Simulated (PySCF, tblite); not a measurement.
**C₂H₁₂GeN₂Si: geometry, infrared bands and NMR shifts**

What infrared bands and NMR shifts should C₂H₁₂GeN₂Si (`NCC[N]([SiH3])[GeH3]`) show?

Programs: tblite 0.8.0 and PySCF 2.14.0, with density-fitted response routines of our own. Each step states its level of theory. These are calculated values for one molecule in the gas phase, unless marked as measured. Atoms count from 0, in the outputs and in this text.

## 1. Starting geometry

18 atoms, charge 0, multiplicity 1; geometry from: force field or distance geometry start.

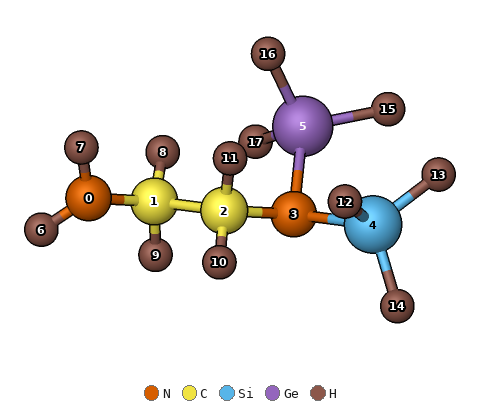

The starting geometry (nitrogen orange, carbon yellow, silicon blue, germanium purple, hydrogen brown), atoms numbered.

## 2. Optimising the geometry with GFN2-xTB

The job: settings as JSON, then the geometry in Å.

```
{"job": {"kind": "relax", "xc": "GFN2-xTB", "basis": "xTB"}, "charge": 0, "multiplicity": 1}
N      2.657800    -0.450200    -0.619000
C      1.625900     0.191700     0.140500
C      0.378500    -0.652500    -0.051000
N     -0.721800    -0.062200     0.688200
Si    -2.146200    -1.111700     0.404400
Ge    -1.018200     1.681800     0.131500
H      3.567000    -0.566600    -0.192900
H      2.599400    -0.331300    -1.626400
H      1.409900     1.230000    -0.116300
H      1.805100     0.160600     1.251800
H      0.543700    -1.682200     0.276600
H      0.081100    -0.646800    -1.130900
H     -1.848700    -1.935400    -0.777200
H     -3.366200    -0.348600     0.122500
H     -2.351500    -2.048100     1.529500
H     -2.483600     2.117200     0.372200
H     -0.683600     1.878200    -1.373200
H     -0.057200     2.582600     0.958100
```

Launch:

```bash
$ OMP_NUM_THREADS=1 python probes_run.py task.json out
```

The driver reads the jobs from task.json and runs them one after another.

Standard output:

```text
step      E/eV     max force
  0    -540.93894    1.739
  1    -541.05495    1.081
  2    -541.14653    0.692
  3    -541.21274    0.813
  4    -541.28003    0.548
  5    -541.31790    0.482
  6    -541.35528    0.553
  7    -541.38458    0.478
  8    -541.40805    0.395
  9    -541.42318    0.328
 10    -541.43959    0.339
 11    -541.45671    0.433
 12    -541.47300    0.343
 13    -541.48724    0.393
 14    -541.50101    0.405
 15    -541.51628    0.393
 16    -541.53237    0.411
 17    -541.54605    0.249
 18    -541.55610    0.214
 19    -541.56457    0.209
 20    -541.57264    0.265
 21    -541.58044    0.216
 22    -541.58616    0.173
 23    -541.59107    0.151
 24    -541.59574    0.201
 25    -541.60055    0.169
 26    -541.60435    0.142
 27    -541.60715    0.115
 28    -541.60977    0.146
 29    -541.61267    0.150
 30    -541.61514    0.095
 31    -541.61667    0.121
 32    -541.61777    0.088
 33    -541.61908    0.118
 34    -541.62080    0.101
 35    -541.62243    0.089
 36    -541.62396    0.092
 37    -541.62576    0.132
 38    -541.62830    0.150
 39    -541.63168    0.165
 40    -541.63537    0.148
 41    -541.63875    0.129
 42    -541.64180    0.138
 43    -541.64446    0.114
 44    -541.64675    0.137
 45    -541.64857    0.124
 46    -541.64999    0.101
 47    -541.65116    0.079
 48    -541.65212    0.091
 49    -541.65282    0.075
 50    -541.65381    0.076
 51    -541.65507    0.076
 52    -541.65606    0.066
 53    -541.65673    0.058
 54    -541.65728    0.056
 55    -541.65805    0.079
 56    -541.65914    0.102
 57    -541.66041    0.096
 58    -541.66155    0.081
 59    -541.66256    0.085
 60    -541.66357    0.089
 61    -541.66472    0.088
 62    -541.66595    0.080
 63    -541.66705    0.069
 64    -541.66794    0.067
 65    -541.66869    0.057
 66    -541.66936    0.062
 67    -541.67003    0.065
 68    -541.67081    0.069
 69    -541.67185    0.069
 70    -541.67239    0.045
 71    -541.67271    0.033
 72    -541.67288    0.029
 73    -541.67310    0.036
 74    -541.67348    0.051
 75    -541.67405    0.061
 76    -541.67468    0.056
 77    -541.67519    0.054
 78    -541.67557    0.053
 79    -541.67598    0.053
 80    -541.67658    0.060
 81    -541.67741    0.074
 82    -541.67833    0.080
 83    -541.67906    0.079
 84    -541.67964    0.092
 85    -541.68030    0.093
 86    -541.68127    0.080
 87    -541.68244    0.105
 88    -541.68350    0.079
 89    -541.68422    0.076
 90    -541.68493    0.063
 91    -541.68563    0.096
 92    -541.68694    0.092
 93    -541.68815    0.110
 94    -541.68923    0.060
 95    -541.69010    0.055
 96    -541.69074    0.066
 97    -541.69151    0.070
 98    -541.69213    0.058
 99    -541.69255    0.042
100    -541.69284    0.040
101    -541.69323    0.054
102    -541.69375    0.056
103    -541.69451    0.062
104    -541.69516    0.052
105    -541.69555    0.036
106    -541.69550    0.061
107    -541.69588    0.029
108    -541.69599    0.026
109    -541.69631    0.039
110    -541.69655    0.052
111    -541.69701    0.068
112    -541.69751    0.049
113    -541.69798    0.055
114    -541.69830    0.045
115    -541.69866    0.051
116    -541.69917    0.061
117    -541.70005    0.064
118    -541.70095    0.076
119    -541.70196    0.087
120    -541.70263    0.112
121    -541.70341    0.065
122    -541.70399    0.070
123    -541.70484    0.064
124    -541.70567    0.071
125    -541.70657    0.082
126    -541.70776    0.085
127    -541.70879    0.088
128    -541.70929    0.126
129    -541.71005    0.061
130    -541.71052    0.051
131    -541.71103    0.039
132    -541.71187    0.067
133    -541.71245    0.053
134    -541.71302    0.057
135    -541.71338    0.062
136    -541.71365    0.044
137    -541.71397    0.050
138    -541.71427    0.056
139    -541.71486    0.057
140    -541.71527    0.044
141    -541.71577    0.043
142    -541.71629    0.044
143    -541.71693    0.059
144    -541.71760    0.055
145    -541.71820    0.067
146    -541.71872    0.058
147    -541.71925    0.054
148    -541.71974    0.055
149    -541.72018    0.044
150    -541.72060    0.061
151    -541.72111    0.065
152    -541.72179    0.043
153    -541.72228    0.053
154    -541.72294    0.050
155    -541.72346    0.049
156    -541.72388    0.058
157    -541.72414    0.028
158    -541.72428    0.025
159    -541.72450    0.025
160    -541.72481    0.046
161    -541.72515    0.051
162    -541.72544    0.037
163    -541.72567    0.030
164    -541.72589    0.028
165    -541.72614    0.043
166    -541.72646    0.055
167    -541.72689    0.053
168    -541.72742    0.051
169    -541.72809    0.059
170    -541.72871    0.079
171    -541.72955    0.089
172    -541.73037    0.071
173    -541.73157    0.093
174    -541.73252    0.105
175    -541.73424    0.116
176    -541.73524    0.177
177    -541.73710    0.131
178    -541.73832    0.064
179    -541.73946    0.058
180    -541.74065    0.073
181    -541.74210    0.092
182    -541.74381    0.104
183    -541.74567    0.107
184    -541.74601    0.151
185    -541.74763    0.154
186    -541.74882    0.081
187    -541.74974    0.063
188    -541.75108    0.082
189    -541.75200    0.074
190    -541.75313    0.066
191    -541.75410    0.057
192    -541.75508    0.067
193    -541.75549    0.075
194    -541.75621    0.069
195    -541.75661    0.040
196    -541.75721    0.041
197    -541.75766    0.042
198    -541.75814    0.046
199    -541.75869    0.050
200    -541.75945    0.050
201    -541.76024    0.052
202    -541.76090    0.051
203    -541.76136    0.046
204    -541.76177    0.038
205    -541.76218    0.031
206    -541.76246    0.029
207    -541.76271    0.029
208    -541.76296    0.033
209    -541.76326    0.037
210    -541.76362    0.042
211    -541.76399    0.044
212    -541.76437    0.058
213    -541.76471    0.044
214    -541.76507    0.046
215    -541.76538    0.047
216    -541.76565    0.031
217    -541.76584    0.022
218    -541.76597    0.020
219    -541.76605    0.014
220    -541.76609    0.013
221    -541.76612    0.009
```

Relaxation path: (not every step is listed)

| step | energy from step 0 (eV) | largest force (eV/Å) |
| --- | --- | --- |
| 0 | 0.0000 | 1.7386 |
| 1 | -0.1160 | 1.0810 |
| 2 | -0.2076 | 0.6916 |
| 3 | -0.2738 | 0.8130 |
| 4 | -0.3411 | 0.5479 |
| 5 | -0.3790 | 0.4820 |
| 6 | -0.4163 | 0.5534 |
| 7 | -0.4456 | 0.4776 |
| 8 | -0.4691 | 0.3947 |
| 28 | -0.6708 | 0.1463 |
| 48 | -0.7132 | 0.0906 |
| 68 | -0.7319 | 0.0692 |
| 88 | -0.7446 | 0.0786 |
| 108 | -0.7571 | 0.0261 |
| 128 | -0.7704 | 0.1257 |
| 148 | -0.7808 | 0.0552 |
| 168 | -0.7885 | 0.0508 |
| 188 | -0.8121 | 0.0822 |
| 208 | -0.8240 | 0.0326 |
| 216 | -0.8267 | 0.0307 |
| 217 | -0.8269 | 0.0224 |
| 218 | -0.8270 | 0.0202 |
| 219 | -0.8271 | 0.0139 |
| 220 | -0.8271 | 0.0131 |
| 221 | -0.8272 | 0.0086 |

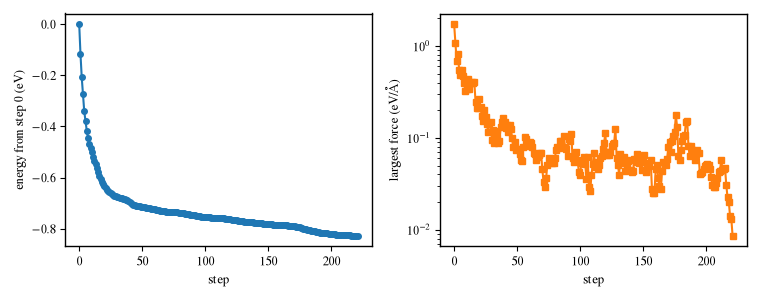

Energy and force, step by step.

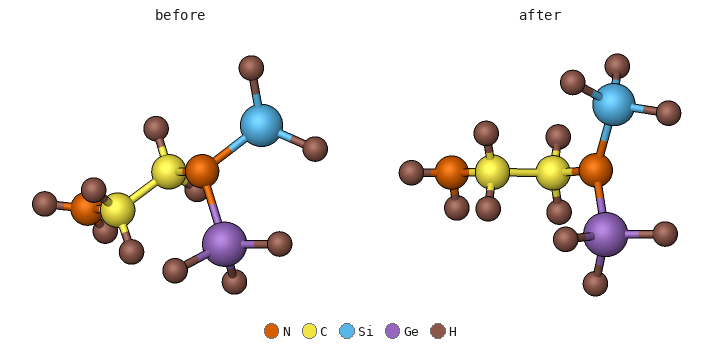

The geometry before (left) and after (right).

Distances of close pairs at the start and the end, largest changes first:

| bond | before (Å) | after (Å) | change (Å) |
| --- | --- | --- | --- |
| N3–Si4 | 1.792 | 1.732 | -0.060 |
| Ge5–H15 | 1.548 | 1.493 | -0.055 |
| Ge5–H16 | 1.554 | 1.501 | -0.053 |
| Ge5–H17 | 1.555 | 1.508 | -0.047 |
| C1–H9 | 1.126 | 1.094 | -0.032 |
| N3–Ge5 | 1.855 | 1.829 | -0.026 |
| C2–H11 | 1.120 | 1.098 | -0.022 |
| C1–H8 | 1.091 | 1.111 | +0.019 |

The end geometry stands in the next job.

## 3. Infrared spectrum with GFN2-xTB

The job: settings as JSON, then the geometry in Å.

```
{"job": {"kind": "ir", "xc": "GFN2-xTB", "basis": "xTB"}, "charge": 0, "multiplicity": 1}
N      2.674087    -0.786735    -0.368345
C      1.449252    -0.252252     0.189821
C      0.286634    -0.456149    -0.780673
N     -0.976645     0.012839    -0.254601
Si    -1.872750    -1.027143     0.801860
Ge    -1.201079     1.825624    -0.164329
H      3.450190    -0.643213     0.268186
H      2.895397    -0.319648    -1.241719
H      1.500863     0.830747     0.430136
H      1.234327    -0.789164     1.118193
H      0.213737    -1.518389    -1.024323
H      0.507826     0.089861    -1.707456
H     -1.777030    -2.361891     0.212519
H     -3.234783    -0.494368     0.806969
H     -1.364758    -1.052573     2.183796
H     -2.666902     2.100353    -0.232674
H     -0.472314     2.399170    -1.344180
H     -0.654813     2.449250     1.095162
```

Standard output:

```text
mode    cm-1     km/mol
  1      65.7      0.59
  2      82.8      4.96
  3      98.5      0.43
  4     127.7      1.75
  5     135.2      0.47
  6     183.4      0.87
  7     262.7     30.81
  8     287.7      5.07
  9     313.4     17.37
 10     403.5      8.23
 11     516.4     30.92
 12     526.5     56.01
 13     553.9     31.45
 14     586.7    147.50
 15     642.1    102.41
 16     741.6    154.25
 17     760.2    473.70
 18     798.7    204.79
 19     806.3     84.13
 20     810.1    212.71
 21     821.8    136.06
 22     851.2    253.93
 23     877.2     96.35
 24     918.0    218.09
 25     970.7     19.40
 26    1098.9      7.58
 27    1126.9     17.26
 28    1141.3    107.94
 29    1179.3     57.49
 30    1240.4     46.80
 31    1277.9      1.16
 32    1316.4     11.44
 33    1365.0      1.76
 34    1482.1      4.99
 35    1486.5      0.29
 36    1560.9     34.14
 37    1910.5    222.78
 38    1991.2    401.71
 39    2064.7    397.99
 40    2158.8    380.32
 41    2247.3    200.72
 42    2260.2    391.69
 43    2733.8    159.88
 44    2881.1     56.78
 45    2957.6     57.95
 46    2961.8     49.97
 47    3385.9     11.55
 48    3418.6      8.11
```

Which atoms move in the most intense modes:

| cm⁻¹ | km/mol | atoms |
| --- | --- | --- |
| 760 | 473.7 | H16 35 %, H15 34 %, H17 15 % |
| 851 | 253.9 | H17 50 %, H15 34 %, H16 10 % |
| 918 | 218.1 | H6 29 %, H7 28 %, N0 13 % |
| 1910 | 222.8 | H17 78 %, H16 15 % |
| 1991 | 401.7 | H16 67 %, H17 20 %, H15 11 % |
| 2065 | 398.0 | H15 81 %, H16 16 % |
| 2159 | 380.3 | H14 96 % |
| 2260 | 391.7 | H12 73 %, H13 22 % |

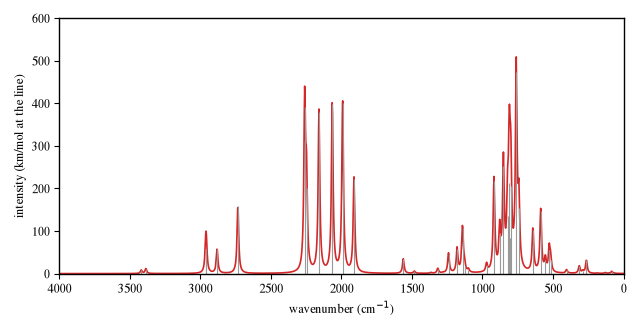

The infrared spectrum from these modes, unscaled. Lines are broadened to a width of 14 cm⁻¹ (Lorentzian).

## 4. Nuclear shieldings: PBE0/pcSseg-1

The job, as its differences from that of step 3:

```diff
@@ -1,2 +1,2 @@
-{"job": {"kind": "ir", "xc": "GFN2-xTB", "basis": "xTB"}, "charge": 0, "multiplicity": 1}
+{"job": {"kind": "nmr", "xc": "PBE0", "basis": "pcSseg-1"}, "charge": 0, "multiplicity": 1}
 N      2.674087    -0.786735    -0.368345
```

Method: GIAO PBE0/pcSseg-1 NMR shielding, non-relativistic, gas phase.

Standard output:

```text
coarse grid: 64096 points
cycle   1  E = -2558.4726984717  dE = -2.352e-01  |g| = 9.522e-01  |ddm| = 3.796e+00
cycle   2  E = -2558.4038231127  dE =  6.888e-02  |g| = 1.071e+00  |ddm| = 1.223e+00
cycle   3  E = -2558.5504830300  dE = -1.467e-01  |g| = 1.871e-01  |ddm| = 8.647e-01
cycle   4  E = -2558.5572049630  dE = -6.722e-03  |g| = 6.923e-02  |ddm| = 2.045e-01
cycle   5  E = -2558.5580291522  dE = -8.242e-04  |g| = 1.014e-02  |ddm| = 6.612e-02
cycle   6  E = -2558.5580492354  dE = -2.008e-05  |g| = 3.361e-03  |ddm| = 1.075e-02
cycle   7  E = -2558.5580511214  dE = -1.886e-06  |g| = 5.928e-04  |ddm| = 2.604e-03
final grid: 133832 points
cycle   8  E = -2558.5580093362  dE = -4.737e-08  |g| = 6.734e-04  |ddm| = 1.968e-03
cycle   9  E = -2558.5580092753  dE =  6.087e-08  |g| = 9.077e-04  |ddm| = 1.199e-03
cycle  10  E = -2558.5580094194  dE = -1.441e-07  |g| = 8.375e-05  |ddm| = 6.763e-04
cycle  11  E = -2558.5580094209  dE = -1.490e-09  |g| = 2.563e-05  |ddm| = 1.035e-04
cycle  12  E = -2558.5580094210  dE = -1.201e-10  |g| = 2.927e-06  |ddm| = 2.158e-05
converged SCF energy = -2558.5580094210

GIAO shielding tensors (ppm)
atom      isotropic    diamagn.    paramagn.     s11        s22        s33       span
  0 N      235.106     312.026     -76.920    197.496    248.218    259.606     62.110
  1 C      136.866     250.143    -113.277    118.133    130.493    161.972     43.838
  2 C      126.596     244.518    -117.922    102.343    115.797    161.648     59.306
  3 N      259.290     331.177     -71.887    240.180    252.614    285.077     44.896
  4 Si     395.098     881.250    -486.152    340.522    363.128    481.643    141.122
  5 Ge    1448.950    2757.006   -1308.055   1315.297   1356.782   1674.771    359.474
  6 H       30.872      29.050       1.822     23.288     27.756     41.573     18.285
  7 H       31.618      30.660       0.958     24.273     30.393     40.187     15.914
  8 H       28.494      33.315      -4.822     22.437     29.429     33.615     11.179
  9 H       28.847      32.642      -3.795     24.184     30.180     32.178      7.993
 10 H       28.394      31.732      -3.338     23.879     28.399     32.906      9.027
 11 H       28.765      32.360      -3.595     23.856     28.775     33.664      9.807
 12 H       26.979      30.230      -3.251     23.633     24.853     32.450      8.817
 13 H       27.023      30.177      -3.155     22.954     25.628     32.486      9.531
 14 H       26.852      30.280      -3.429     22.894     24.848     32.813      9.919
 15 H       27.256      29.705      -2.449     20.264     22.721     38.784     18.520
 16 H       27.450      29.983      -2.533     21.054     23.278     38.017     16.964
 17 H       26.990      29.937      -2.947     20.058     22.684     38.228     18.170
```

Wall time 1.8 min (1 thread of Intel Xeon at 2.50GHz, shared host); peak memory 0.99 GiB.

The references, computed at this level on geometries of the same kind, shield at (ppm): 1H TMS 31.72, 13C TMS 186.9, 29Si TMS 349.2, 15N NH3 267.7, 73Ge GeMe4 1331. Their shielding less the atom's gives the shift. The references are single molecules in the gas phase, so shifts against H2O, NH3, PH3, H3PO4 or CFCl3 are not on the usual liquid scales and can be off by tens of ppm. Atoms listed in one row are averaged.

| atoms | environment | σ (ppm) | δ (ppm) |
| --- | --- | --- | --- |
| C2 | sp3 CH2 bonded to N | 126.6 | 60.3 |
| C1 | sp3 CH2 bonded to N | 136.9 | 50.1 |
| H12, H13, H14 | hydrogen on a silicon bonded to N | 26.95 | 4.77 |
| H15, H16, H17 | hydrogen on a germanium bonded to N | 27.23 | 4.49 |
| H10, H11 | hydrogen on an sp3 CH2 bonded to N | 28.58 | 3.14 |
| H8, H9 | hydrogen on an sp3 CH2 bonded to N | 28.67 | 3.05 |
| H6, H7 | hydrogen on an amine nitrogen | 31.25 | 0.47 |
| N0 | amine nitrogen | 235.1 | 32.6 |
| N3 | nitrogen bonded to C, Ge, Si | 259.3 | 8.4 |
| Si4 | silicon bonded to N, 3 H | 395.1 | -45.9 |
| Ge5 | germanium bonded to N, 3 H | 1449 | -118 |

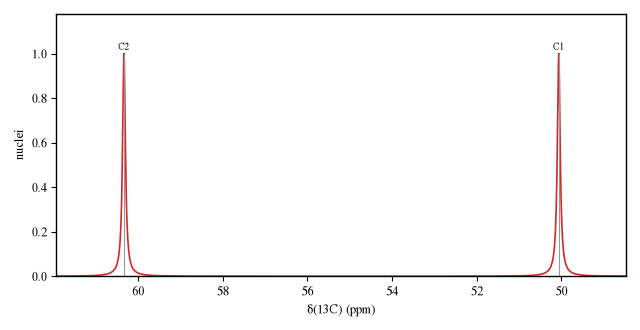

13C lines at the computed shifts, without couplings. Lines are broadened to a width of 0.08 ppm (Lorentzian).

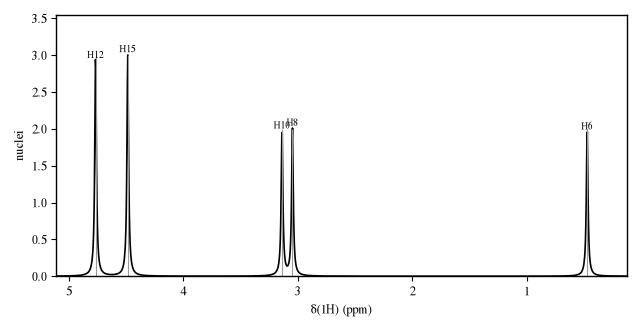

1H lines at the computed shifts, without couplings. Lines are broadened to a width of 0.02 ppm (Lorentzian).

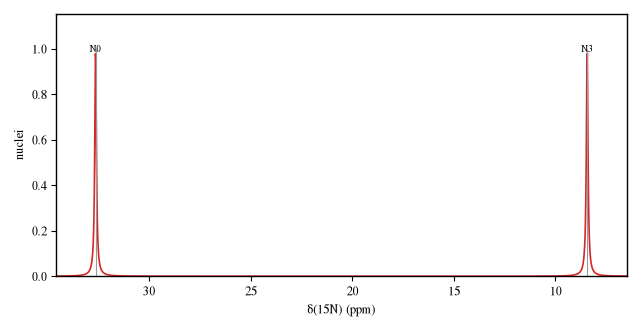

15N lines at the computed shifts, without couplings. Lines are broadened to a width of 0.10 ppm (Lorentzian).

The run also stored atomic charges by several schemes (e):

| atoms | Mulliken | IAO | Hirshfeld | ESP fit |
| --- | --- | --- | --- | --- |
| N0 | -0.46 | -0.58 | -0.24 | -1.00 |
| C1 | -0.08 | -0.15 | -0.03 | 0.34 |
| C2 | 0.02 | -0.14 | -0.03 | -0.04 |
| N3 | -0.98 | -0.73 | -0.26 | -0.53 |
| Si4 | 0.63 | 0.73 | 0.33 | 0.49 |
| Ge5 | 0.42 | 0.60 | 0.35 | 0.34 |

Mulliken charges:

N0 -0.46; C1 -0.08; C2 0.02; N3 -0.98; Si4 0.63; Ge5 0.42; H6 0.17; H7 0.17; H8 0.11; H9 0.13; H10 0.13; H11 0.11; H12 -0.11; H13 -0.10; H14 -0.10; H15 0.00; H16 -0.02; H17 -0.02

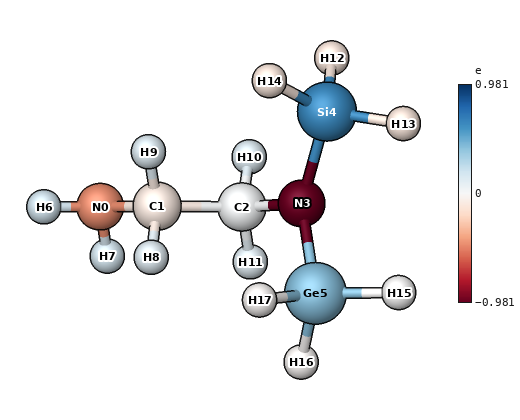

Mulliken charges, as colours on the atoms.

Mayer bond orders: N0–C1 1.02, C1–C2 1.01, C2–N3 0.93, N3–Si4 0.95, N3–Ge5 0.82.

## 5. Summary of results

| quantity | value |
| --- | --- |
| strongest single infrared mode (GFN2-xTB) | 760 cm⁻¹, 474 km/mol |
| zero-point energy (GFN2-xTB) | 83.5 kcal/mol |
| 13C shifts against TMS (PBE0/pcSseg-1) | 60.3, 50.1 ppm |
| 1H shifts against TMS (PBE0/pcSseg-1, means over atoms taken as alike) | 4.77, 4.49, 3.14, 3.05, 0.47 ppm |
| 15N shifts against NH3 (PBE0/pcSseg-1) | 32.6, 8.4 ppm |
| 29Si shifts against TMS (PBE0/pcSseg-1) | -45.9 ppm |
| 73Ge shifts against GeMe4 (PBE0/pcSseg-1) | -118 ppm |

What this shows: The optimisation took 221 steps and gained 0.827 eV; among the close pairs (by a distance rule), N3–Si4 changed most, from 1.792 to 1.732 Å. No mode is imaginary among the 48: a minimum at this level. The strongest single mode, at 760 cm⁻¹, is carried by H16, H15, H17. Unscaled tight-binding wavenumbers are off by several per cent, some by more. Its intensities can rank the bands wrongly. At PBE0/pcSseg-1: The largest span, 359 ppm, is at Ge5, where the paramagnetic term is -1308 ppm. Spin-orbit coupling is left out, which matters for shieldings and couplings at and beside the heavy atoms.
